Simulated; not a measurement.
**TaSiF: geometry relaxation (part 1 of 2)**

The run: geometry relaxation of TaSiF (P1, 6 atoms in the cell). Method and program: DFT PBE, scalar-relativistic, plane waves, PAW.

The structure was made by a generator, so it may or may not be a known phase. The run did not end well.

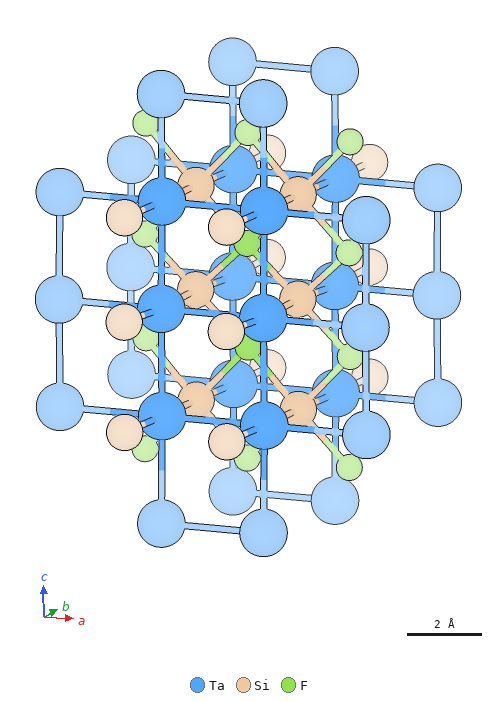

*The input geometry (ball-and-stick view of the cell of the calculation, seen slightly off an axis; neighbours outside the cell are drawn fainter). An atom can appear more than once, as a periodic image.*

Input
```yaml
crystal:
  lattice:
    - [-0.0434207588, 2.9557788986, 0.0294793102]
    - [-0.005829876, 0.0528696442, 5.4933003105]
    - [5.9402245978, -0.0868415176, -0.0065013005]
  atoms:
    - { symbol: Ta, position: [0.0061752575, -0.003723554, 0.4955141663] }
    - { symbol: Ta, position: [0.0099299514, 0.0030866041, 0.9945915928] }
    - { symbol: Si, position: [-0.0043278777, 0.499171568, -0.0059016319] }
    - { symbol: Si, position: [-0.0076556806, 0.4984470412, 0.5077444378] }
    - { symbol: F, position: [0.4975057124, 0.5094647624, 0.2612101296] }
    - { symbol: F, position: [0.4983726371, 0.4935535782, 0.7468413055] }
basis:
  ecutwfc: 420
kpoints:
  mp_grid: { grid: [8, 4, 4] }
hamiltonian:
  xc: pbe
scf:
  occupations: { method: gaussian, width: 0.2 }
  lower_state_search: "off"
output:
  forces: true
  stress: true
  eigenvalues: true
relax:
  adjacent_minimum: "off"
  f_tol: 0.025
  max_steps: 60
  cell: { stress_tol: 0.25 }
```

Machine: 1 thread of Arm Neoverse N1, 24 GiB of memory available, shared host.

Launched with:
```bash
dft run input.yaml --threads 1 --pin off --max-ram 2560MiB --backend cpu --events-out ev --progress --plain --runs-dir out
```

Log
```
Engine: dft, aarch64-unknown-linux-gnu
Pseudopotentials: kind: paw
Pseudopotential: Ta, paw, valence charge 13, recommended cutoff 420 eV (normal), Ta.paw
Pseudopotential: Si, paw, valence charge 4, recommended cutoff 420 eV (normal), Si.paw
Pseudopotential: F, paw, valence charge 7, recommended cutoff 420 eV (normal), F.paw
Functional definition: PBE
  parameter kappa = 0.804
  parameter beta = 0.06672455060314922
  exchange = pbe_x(kappa = kappa, mu = beta*pi^2/3)
  correlation = pbe_c(beta = beta)
Crystal: 6 atoms, lattice volume = 96.421 Å³
Basis set: ecut = 420 eV, 1869 PW (Γ), exchange–correlation on 40×80×80 points (8 copies of the dense FFT grid, shifted against one another)
Bands: 30, of which v1, the nominal top of the filled ones, is band 24 counted from 1 (23 counted from 0)
Symmetry: 1 space group operations
Space group: P1 (ITA 1), of the structure as read, at distance tolerance 4.6e-5 Å
k-points: 68 of 128 (time reversal used)
Non-local potential: Ta, projectors of the file, l = 0: 3, l = 1: 2, l = 2: 2, l = 3: 1
Non-local potential: Si, projectors of the file, l = 0: 2, l = 1: 2, l = 2: 2
Non-local potential: F, projectors of the file, l = 0: 2, l = 1: 2, l = 2: 1
PAW form: soft (Blöchl's): semilocal exchange-correlation on the pseudo side does not see the compensation charge
PAW one-centre angular grid: Ta, 590 points (default); XC on 64 Gauss nodes
PAW one-centre angular grid: Si, 110 points (default); XC on 64 Gauss nodes
PAW one-centre angular grid: F, 110 points (default); XC on 64 Gauss nodes
Initial density: superposition of atomic densities (neutral atoms: chi_scale 0, normalization atom), corrected by the library's trained network
Initial wavefunctions: pseudopotential atomic-orbital guess
Functional: x = pbe(κ = 0.804, μ = 0.2195149727645171), c = pbe(β = 0.06672455060314922)
SCF iter   1: F=—  HF=-22745.953960 eV  |F-HF|=—  |Δ(HF+E_count)|=         —  Δρ=8.05e-3  dr2=7.10e-2  ethr=1.77e-3  ⟨swp⟩=5.1  Hψ=8635  notcnv=0
preconditioner: auto → Kerker (q_TF=auto, 2.429 Å⁻¹)  [metal: Δε(μ)=0.006 eV  Ē_g=6.640 eV  σ=0.200 eV  W_gap=0.02  n_scr=24 (ndim 8)  ℏωp=20.0 eV  f_vac=0.000  D(μ)=3.07/eV (n_scr^D=18)]
SCF iter   2: F=—  HF=-22745.941483 eV  |F-HF|=—  |Δ(HF+E_count)|=   1.25e-2  Δρ=4.40e-3  dr2=2.31e-2  ethr=1.48e-4  ⟨swp⟩=1.0  Hψ=2584  notcnv=0
SCF iter   3: F=—  HF=-22745.935864 eV  |F-HF|=—  |Δ(HF+E_count)|=   5.62e-3  Δρ=1.66e-3  dr2=3.53e-3  ethr=4.81e-5  ⟨swp⟩=2.3  Hψ=2571  notcnv=0
SCF iter   4: F=—  HF=-22745.935239 eV  |F-HF|=—  |Δ(HF+E_count)|=   6.26e-4  Δρ=4.44e-4  dr2=3.16e-4  ethr=7.34e-6  ⟨swp⟩=2.0  Hψ=2882  notcnv=0
SCF iter   5: F=—  HF=-22745.935229 eV  |F-HF|=—  |Δ(HF+E_count)|=   9.89e-6  Δρ=7.74e-5  dr2=4.38e-6  ethr=6.58e-7  ⟨swp⟩=2.1  Hψ=2624  notcnv=0
SCF iter   6: F=—  HF=-22745.935354 eV  |F-HF|=—  |Δ(HF+E_count)|=   1.25e-4  Δρ=2.45e-5  dr2=6.21e-7  ethr=9.12e-9  ⟨swp⟩=2.0  Hψ=3011  notcnv=0
SCF iter   7: F=—  HF=-22745.935354 eV  |F-HF|=—  |Δ(HF+E_count)|=   2.54e-8  Δρ=1.41e-5  dr2=1.11e-7  ethr=2.08e-10  ⟨swp⟩=7.7  Hψ=8720  notcnv=0
SCF iter   8: F=-22745.935354 eV  HF=-22745.935354 eV  |F-HF|=2.35e-9  |Δ(HF+E_count)|=   2.30e-8  Δρ=2.25e-6  dr2=5.87e-9  ethr=2.08e-10  ⟨swp⟩=4.2  Hψ=6409  notcnv=0
SCF 1 converged in 8 iterations: F = -22745.935354 eV  dr2 = 5.87e-9
  greatest PAW one-centre occupation: 0.999 electrons in one spin orbital (limit 2), on the Ta atom at site 0 (counted from 0), in its partial waves of l = 0
relax step   1: F+E_penalty+E_count = -22745.93535383 eV  Δ(F+E_penalty+E_count) = +0.000e0 eV  max|allowed force component| = 6.759e-1 eV/Å  Δτ_max = 0.0000 Å  P = +3.415 GPa  Ω = 96.421 Å³  (8 SCF iters, dr2 threshold 1.00e-7 eV, accepted)
Crystal: 6 atoms, lattice volume = 96.862 Å³
Basis set: ecut = 420 eV, 1877 PW (Γ), exchange–correlation on 40×80×80 points (8 copies of the dense FFT grid, shifted against one another)
Initial density: handed on by an earlier stage of this run
Initial wavefunctions: those handed on with the density
iter 1 solved again at ethr=2.60e-4 eV; its pass at ethr=3.10e-3 eV (dr2=1.25e-1 eV) is discarded
SCF iter   1: F=—  HF=-22746.055551 eV  |F-HF|=—  |Δ(HF+E_count)|=         —  Δρ=8.16e-3  dr2=1.26e-1  ethr=2.60e-4  ⟨swp⟩=1.0  Hψ=11012  notcnv=0
preconditioner: auto → Kerker (q_TF=auto, 2.427 Å⁻¹)  [metal: Δε(μ)=0.023 eV  Ē_g=6.591 eV  σ=0.200 eV  W_gap=0.07  n_scr=26 (ndim 8)  ℏωp=20.0 eV  f_vac=0.000  D(μ)=3.17/eV (n_scr^D=26)]
SCF iter   2: F=—  HF=-22746.037653 eV  |F-HF|=—  |Δ(HF+E_count)|=   1.79e-2  Δρ=4.72e-3  dr2=5.11e-2  ethr=2.60e-4  ⟨swp⟩=1.0  Hψ=2040  notcnv=0
SCF iter   3: F=—  HF=-22746.025935 eV  |F-HF|=—  |Δ(HF+E_count)|=   1.17e-2  Δρ=8.74e-4  dr2=1.46e-3  ethr=1.06e-4  ⟨swp⟩=2.0  Hψ=2552  notcnv=0
SCF iter   4: F=—  HF=-22746.025683 eV  |F-HF|=—  |Δ(HF+E_count)|=   2.51e-4  Δρ=5.82e-4  dr2=2.60e-4  ethr=3.04e-6  ⟨swp⟩=2.2  Hψ=3195  notcnv=0
SCF iter   5: F=—  HF=-22746.025697 eV  |F-HF|=—  |Δ(HF+E_count)|=   1.40e-5  Δρ=9.80e-5  dr2=1.02e-5  ethr=5.42e-7  ⟨swp⟩=2.0  Hψ=3065  notcnv=0
SCF iter   6: F=-22746.025697 eV  HF=-22746.025697 eV  |F-HF|=3.93e-9  |Δ(HF+E_count)|=   7.75e-7  Δρ=1.99e-5  dr2=3.96e-7  ethr=1.25e-9  ⟨swp⟩=5.9  Hψ=10353  notcnv=0
SCF 2 converged in 6 iterations: F = -22746.025697 eV  dr2 = 3.96e-7
[... from here on the iterations of each SCF are left out, up to the last one ...]
relax step   2: F+E_penalty+E_count = -22746.02569654 eV  Δ(F+E_penalty+E_count) = -9.034e-2 eV  max|allowed force component| = 3.299e-1 eV/Å  Δτ_max = 0.0601 Å  P = +3.021 GPa  Ω = 96.862 Å³  energy of the carried Pulay correction = -7.000e-4 eV  (6 SCF iters, dr2 threshold 6.00e-7 eV, accepted)
Crystal: 6 atoms, lattice volume = 98.821 Å³
Basis set: ecut = 420 eV, 1925 PW (Γ), exchange–correlation on 40×80×80 points (8 copies of the dense FFT grid, shifted against one another)
preconditioner: auto → Kerker (q_TF=auto, 2.419 Å⁻¹)  [metal: Δε(μ)=0.055 eV  Ē_g=6.514 eV  σ=0.200 eV  W_gap=0.15  n_scr=26 (ndim 8)  ℏωp=19.8 eV  f_vac=0.000  D(μ)=2.89/eV (n_scr^D=14)]
SCF 3 converged in 7 iterations: F = -22746.220636 eV  dr2 = 6.79e-8
relax step   3: F+E_penalty+E_count = -22746.22063629 eV  Δ(F+E_penalty+E_count) = -1.949e-1 eV  max|allowed force component| = 7.548e-1 eV/Å  Δτ_max = 0.1943 Å  P = -0.649 GPa  Ω = 98.821 Å³  energy of the carried Pulay correction = -3.773e-3 eV  (7 SCF iters, dr2 threshold 6.00e-7 eV, accepted)
Crystal: 6 atoms, lattice volume = 97.453 Å³
Basis set: ecut = 420 eV, 1899 PW (Γ), exchange–correlation on 40×80×80 points (8 copies of the dense FFT grid, shifted against one another)
preconditioner: auto → Kerker (q_TF=auto, 2.425 Å⁻¹)  [metal: Δε(μ)=0.003 eV  Ē_g=6.482 eV  σ=0.200 eV  W_gap=0.01  n_scr=26 (ndim 8)  ℏωp=19.9 eV  f_vac=0.000  D(μ)=3.53/eV (n_scr^D=28)]
SCF 4 converged in 7 iterations: F = -22746.470894 eV  dr2 = 6.49e-8
relax step   4: F+E_penalty+E_count = -22746.47089384 eV  Δ(F+E_penalty+E_count) = -2.503e-1 eV  max|allowed force component| = 8.045e-1 eV/Å  Δτ_max = 0.1941 Å  P = -1.220 GPa  Ω = 97.453 Å³  energy of the carried Pulay correction = -1.633e-3 eV  (7 SCF iters, dr2 threshold 6.00e-7 eV, accepted)
Crystal: 6 atoms, lattice volume = 95.670 Å³
preconditioner: auto → Kerker (q_TF=auto, 2.432 Å⁻¹)  [metal: Δε(μ)=0.013 eV  Ē_g=6.614 eV  σ=0.200 eV  W_gap=0.04  n_scr=24 (ndim 8)  ℏωp=20.1 eV  f_vac=0.000  D(μ)=3.47/eV (n_scr^D=28)]
SCF 5 converged in 7 iterations: F = -22746.809743 eV  dr2 = 3.35e-7
relax step   5: F+E_penalty+E_count = -22746.80974325 eV  Δ(F+E_penalty+E_count) = -3.388e-1 eV  max|allowed force component| = 1.033e0 eV/Å  Δτ_max = 0.1972 Å  P = -2.035 GPa  Ω = 95.670 Å³  energy of the carried Pulay correction = +1.200e-3 eV  (7 SCF iters, dr2 threshold 6.00e-7 eV, accepted)
Crystal: 6 atoms, lattice volume = 94.014 Å³
Basis set: ecut = 420 eV, 1831 PW (Γ), exchange–correlation on 40×80×80 points (8 copies of the dense FFT grid, shifted against one another)
preconditioner: auto → Kerker (q_TF=auto, 2.439 Å⁻¹)  [metal: Δε(μ)=0.065 eV  Ē_g=6.782 eV  σ=0.200 eV  W_gap=0.18  n_scr=24 (ndim 8)  ℏωp=20.3 eV  f_vac=0.000  D(μ)=2.37/eV (n_scr^D=12)]
SCF 6 converged in 8 iterations: F = -22747.293045 eV  dr2 = 1.02e-7
relax step   6: F+E_penalty+E_count = -22747.29304523 eV  Δ(F+E_penalty+E_count) = -4.833e-1 eV  max|allowed force component| = 1.110e0 eV/Å  Δτ_max = 0.1912 Å  P = -2.499 GPa  Ω = 94.014 Å³  energy of the carried Pulay correction = +3.881e-3 eV  (8 SCF iters, dr2 threshold 6.00e-7 eV, accepted)
Crystal: 6 atoms, lattice volume = 92.210 Å³
Basis set: ecut = 420 eV, 1797 PW (Γ), exchange–correlation on 40×80×80 points (8 copies of the dense FFT grid, shifted against one another)
preconditioner: auto → Kerker (q_TF=auto, 2.447 Å⁻¹)  [metal: Δε(μ)=0.034 eV  Ē_g=7.003 eV  σ=0.200 eV  W_gap=0.09  n_scr=20 (ndim 8)  ℏωp=20.5 eV  f_vac=0.000  D(μ)=2.20/eV (n_scr^D=12)]
SCF 7 converged in 8 iterations: F = -22747.845128 eV  dr2 = 4.94e-8
relax step   7: F+E_penalty+E_count = -22747.84512825 eV  Δ(F+E_penalty+E_count) = -5.521e-1 eV  max|allowed force component| = 9.700e-1 eV/Å  Δτ_max = 0.1924 Å  P = -1.289 GPa  Ω = 92.210 Å³  energy of the carried Pulay correction = +6.853e-3 eV  (8 SCF iters, dr2 threshold 6.00e-7 eV, accepted)
Crystal: 6 atoms, lattice volume = 91.413 Å³
Basis set: ecut = 420 eV, 1779 PW (Γ), exchange–correlation on 40×80×80 points (8 copies of the dense FFT grid, shifted against one another)
preconditioner: auto → Kerker (q_TF=auto, 2.451 Å⁻¹)  [metal: Δε(μ)=0.063 eV  Ē_g=7.248 eV  σ=0.200 eV  W_gap=0.18  n_scr=20 (ndim 8)  ℏωp=20.6 eV  f_vac=0.000  D(μ)=2.31/eV (n_scr^D=12)]
SCF 8 converged in 8 iterations: F = -22748.323393 eV  dr2 = 2.26e-7
relax step   8: F+E_penalty+E_count = -22748.32339289 eV  Δ(F+E_penalty+E_count) = -4.783e-1 eV  max|allowed force component| = 6.283e-1 eV/Å  Δτ_max = 0.1467 Å  P = +2.194 GPa  Ω = 91.413 Å³  energy of the carried Pulay correction = +8.185e-3 eV  (8 SCF iters, dr2 threshold 6.00e-7 eV, accepted)
Crystal: 6 atoms, lattice volume = 90.277 Å³
Basis set: ecut = 420 eV, 1753 PW (Γ), exchange–correlation on 40×80×80 points (8 copies of the dense FFT grid, shifted against one another)
preconditioner: auto → Kerker (q_TF=auto, 2.456 Å⁻¹)  [metal: Δε(μ)=0.033 eV  Ē_g=7.549 eV  σ=0.200 eV  W_gap=0.09  n_scr=20 (ndim 8)  ℏωp=20.7 eV  f_vac=0.000  D(μ)=2.14/eV (n_scr^D=10)]
SCF 9 converged in 9 iterations: F = -22748.644951 eV  dr2 = 2.98e-8
relax step   9: F+E_penalty+E_count = -22748.64495095 eV  Δ(F+E_penalty+E_count) = -3.216e-1 eV  max|allowed force component| = 8.113e-1 eV/Å  Δτ_max = 0.1659 Å  P = +4.469 GPa  Ω = 90.277 Å³  energy of the carried Pulay correction = +1.010e-2 eV  (9 SCF iters, dr2 threshold 6.00e-7 eV, accepted)
Crystal: 6 atoms, lattice volume = 92.533 Å³
Basis set: ecut = 420 eV, 1789 PW (Γ), exchange–correlation on 40×80×80 points (8 copies of the dense FFT grid, shifted against one another)
preconditioner: auto → Kerker (q_TF=auto, 2.446 Å⁻¹)  [metal: Δε(μ)=0.007 eV  Ē_g=7.616 eV  σ=0.200 eV  W_gap=0.02  n_scr=20 (ndim 8)  ℏωp=20.4 eV  f_vac=0.000  D(μ)=2.41/eV (n_scr^D=12)]
SCF 10 converged in 8 iterations: F = -22748.995777 eV  dr2 = 4.22e-7
relax step  10: F+E_penalty+E_count = -22748.99577656 eV  Δ(F+E_penalty+E_count) = -3.508e-1 eV  max|allowed force component| = 5.071e-1 eV/Å  Δτ_max = 0.1363 Å  P = +3.456 GPa  Ω = 92.533 Å³  energy of the carried Pulay correction = +6.317e-3 eV  (8 SCF iters, dr2 threshold 6.00e-7 eV, accepted)
Crystal: 6 atoms, lattice volume = 95.796 Å³
preconditioner: auto → LDOS  [metal: Δε(μ)=0.032 eV  Ē_g=7.462 eV  σ=0.200 eV  W_gap=0.09  n_scr=18 (ndim 8)  ℏωp=20.1 eV  f_vac=0.019  D(μ)=2.63/eV (n_scr^D=18)  β→1.0]
SCF 11 converged in 7 iterations: F = -22749.311384 eV  dr2 = 2.07e-7
relax step  11: F+E_penalty+E_count = -22749.31138443 eV  Δ(F+E_penalty+E_count) = -3.156e-1 eV  max|allowed force component| = 7.466e-1 eV/Å  Δτ_max = 0.1346 Å  P = -1.200 GPa  Ω = 95.796 Å³  energy of the carried Pulay correction = +9.990e-4 eV  (7 SCF iters, dr2 threshold 6.00e-7 eV, accepted)
Crystal: 6 atoms, lattice volume = 94.620 Å³
Basis set: ecut = 420 eV, 1859 PW (Γ), exchange–correlation on 40×80×80 points (8 copies of the dense FFT grid, shifted against one another)
preconditioner: auto → LDOS  [metal: Δε(μ)=0.030 eV  Ē_g=7.158 eV  σ=0.200 eV  W_gap=0.08  n_scr=18 (ndim 8)  ℏωp=20.2 eV  f_vac=0.039  D(μ)=3.08/eV (n_scr^D=18)  β→1.0]
SCF 12 converged in 7 iterations: F = -22749.610671 eV  dr2 = 4.70e-7
relax step  12: F+E_penalty+E_count = -22749.61067089 eV  Δ(F+E_penalty+E_count) = -2.993e-1 eV  max|allowed force component| = 9.082e-1 eV/Å  Δτ_max = 0.1412 Å  P = +0.199 GPa  Ω = 94.620 Å³  energy of the carried Pulay correction = +2.894e-3 eV  (7 SCF iters, dr2 threshold 6.00e-7 eV, accepted)
Crystal: 6 atoms, lattice volume = 96.448 Å³
Basis set: ecut = 420 eV, 1905 PW (Γ), exchange–correlation on 40×80×80 points (8 copies of the dense FFT grid, shifted against one another)
preconditioner: auto → LDOS  [metal: Δε(μ)=0.008 eV  Ē_g=6.908 eV  σ=0.200 eV  W_gap=0.02  n_scr=20 (ndim 8)  ℏωp=20.0 eV  f_vac=0.049  D(μ)=3.45/eV (n_scr^D=20)  β→1.0]
SCF 13 converged in 9 iterations: F = -22749.737765 eV  dr2 = 2.12e-7
relax step  13: F+E_penalty+E_count = -22749.73776493 eV  Δ(F+E_penalty+E_count) = -1.271e-1 eV  max|allowed force component| = 9.798e-1 eV/Å  Δτ_max = 0.1914 Å  P = -4.489 GPa  Ω = 96.448 Å³  energy of the carried Pulay correction = -4.282e-5 eV  (9 SCF iters, dr2 threshold 6.00e-7 eV, accepted)
Crystal: 6 atoms, lattice volume = 96.760 Å³
Basis set: ecut = 420 eV, 1891 PW (Γ), exchange–correlation on 40×80×80 points (8 copies of the dense FFT grid, shifted against one another)
preconditioner: auto → LDOS  [metal: Δε(μ)=0.009 eV  Ē_g=6.885 eV  σ=0.200 eV  W_gap=0.03  n_scr=18 (ndim 8)  ℏωp=20.0 eV  f_vac=0.046  D(μ)=2.46/eV (n_scr^D=12)  β→1.0]
SCF 14 converged in 7 iterations: F = -22749.979746 eV  dr2 = 5.35e-7
relax step  14: F+E_penalty+E_count = -22749.97974643 eV  Δ(F+E_penalty+E_count) = -2.420e-1 eV  max|allowed force component| = 7.751e-1 eV/Å  Δτ_max = 0.1936 Å  P = -3.031 GPa  Ω = 96.760 Å³  energy of the carried Pulay correction = -5.375e-4 eV  (7 SCF iters, dr2 threshold 6.00e-7 eV, accepted)
Crystal: 6 atoms, lattice volume = 96.142 Å³
SCF iter   1: F=—  HF=-22750.603837 eV  |F-HF|=—  |Δ(HF+E_count)|=         —  Δρ=3.43e-2  dr2=3.02e0  ethr=3.10e-3  ⟨swp⟩=7.1  Hψ=9670  notcnv=0
preconditioner: auto → LDOS  [metal: Δε(μ)=0.027 eV  Ē_g=6.973 eV  σ=0.200 eV  W_gap=0.08  n_scr=18 (ndim 8)  ℏωp=20.0 eV  f_vac=0.050  D(μ)=2.55/eV (n_scr^D=14)  β→1.0]
SCF iter   2: F=—  HF=-22750.314895 eV  |F-HF|=—  |Δ(HF+E_count)|=   2.89e-1  Δρ=1.69e-2  dr2=2.52e-1  ethr=3.10e-3  ⟨swp⟩=2.0  Hψ=3964  notcnv=0  defer=58
SCF iter   3: F=—  HF=-22750.245983 eV  |F-HF|=—  |Δ(HF+E_count)|=   6.89e-2  Δρ=4.05e-3  dr2=2.00e-2  ethr=5.25e-4  ⟨swp⟩=2.0  Hψ=3517  notcnv=0  defer=50
SCF iter   4: F=—  HF=-22750.243187 eV  |F-HF|=—  |Δ(HF+E_count)|=   2.80e-3  Δρ=1.11e-3  dr2=1.46e-3  ethr=4.16e-5  ⟨swp⟩=2.3  Hψ=3472  notcnv=0  defer=43
SCF iter   5: F=—  HF=-22750.243092 eV  |F-HF|=—  |Δ(HF+E_count)|=   9.56e-5  Δρ=3.24e-4  dr2=7.86e-5  ethr=3.05e-6  ⟨swp⟩=2.0  Hψ=2997  notcnv=0  defer=43
SCF iter   6: F=—  HF=-22750.243169 eV  |F-HF|=—  |Δ(HF+E_count)|=   7.71e-5  Δρ=9.12e-5  dr2=6.54e-6  ethr=1.64e-7  ⟨swp⟩=2.0  Hψ=3026  notcnv=0  defer=44
SCF iter   7: F=—  HF=-22750.243175 eV  |F-HF|=—  |Δ(HF+E_count)|=   6.42e-6  Δρ=2.55e-5  dr2=1.07e-6  ethr=1.25e-9  ⟨swp⟩=10.8  Hψ=11228  notcnv=0
SCF iter   8: F=-22750.243176 eV  HF=-22750.243176 eV  |F-HF|=5.78e-8  |Δ(HF+E_count)|=   3.90e-7  Δρ=9.76e-6  dr2=1.45e-7  ethr=1.25e-9  ⟨swp⟩=6.0  Hψ=9235  notcnv=0
SCF 15 converged in 8 iterations: F = -22750.243176 eV  dr2 = 1.45e-7
relax step  15: F+E_penalty+E_count = -22750.24317564 eV  Δ(F+E_penalty+E_count) = -2.634e-1 eV  max|allowed force component| = 8.181e-1 eV/Å  Δτ_max = 0.2000 Å  P = -1.033 GPa  Ω = 96.142 Å³  energy of the carried Pulay correction = +4.457e-4 eV  (8 SCF iters, dr2 threshold 6.00e-7 eV, accepted)
Crystal: 6 atoms, lattice volume = 95.149 Å³
Basis set: ecut = 420 eV, 1861 PW (Γ), exchange–correlation on 40×80×80 points (8 copies of the dense FFT grid, shifted against one another)
iter 1 solved again at ethr=2.46e-3 eV; its pass at ethr=3.10e-3 eV (dr2=1.18e0 eV) is discarded
SCF iter   1: F=—  HF=-22750.655881 eV  |F-HF|=—  |Δ(HF+E_count)|=         —  Δρ=2.85e-2  dr2=1.19e0  ethr=2.46e-3  ⟨swp⟩=1.0  Hψ=12097  notcnv=0
preconditioner: auto → LDOS  [metal: Δε(μ)=0.040 eV  Ē_g=7.121 eV  σ=0.200 eV  W_gap=0.11  n_scr=18 (ndim 8)  ℏωp=20.1 eV  f_vac=0.046  D(μ)=1.78/eV (n_scr^D=10)  β→1.0]
SCF iter   2: F=—  HF=-22750.543244 eV  |F-HF|=—  |Δ(HF+E_count)|=   1.13e-1  Δρ=1.85e-2  dr2=4.55e-1  ethr=2.46e-3  ⟨swp⟩=2.3  Hψ=4049  notcnv=0  defer=12
SCF iter   3: F=—  HF=-22750.448853 eV  |F-HF|=—  |Δ(HF+E_count)|=   9.44e-2  Δρ=3.09e-3  dr2=8.48e-3  ethr=9.49e-4  ⟨swp⟩=2.0  Hψ=3433  notcnv=0  defer=28
SCF iter   4: F=—  HF=-22750.447693 eV  |F-HF|=—  |Δ(HF+E_count)|=   1.16e-3  Δρ=7.30e-4  dr2=4.59e-4  ethr=1.77e-5  ⟨swp⟩=2.0  Hψ=3044  notcnv=0  defer=28
SCF iter   5: F=—  HF=-22750.447363 eV  |F-HF|=—  |Δ(HF+E_count)|=   3.30e-4  Δρ=2.92e-4  dr2=5.25e-5  ethr=9.56e-7  ⟨swp⟩=2.0  Hψ=3066  notcnv=0  defer=28
SCF iter   6: F=—  HF=-22750.447357 eV  |F-HF|=—  |Δ(HF+E_count)|=   6.05e-6  Δρ=5.92e-5  dr2=2.31e-6  ethr=1.09e-7  ⟨swp⟩=2.0  Hψ=2891  notcnv=0  defer=27
```

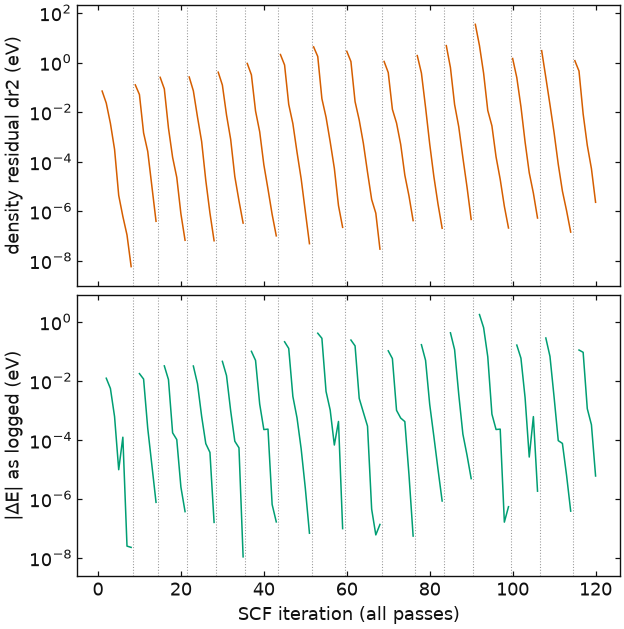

*Convergence of the self-consistent field: density residual dr2 and size of the energy change against the SCF iteration. Dotted lines part the SCF passes that the log prints in full.*

Cost: the PBE cell relaxation behind this (6 atoms in its input) was stopped at its time limit after 9.6 min of wall time on one thread of Arm Neoverse N1. The machine was shared with other jobs. The program was a development build.
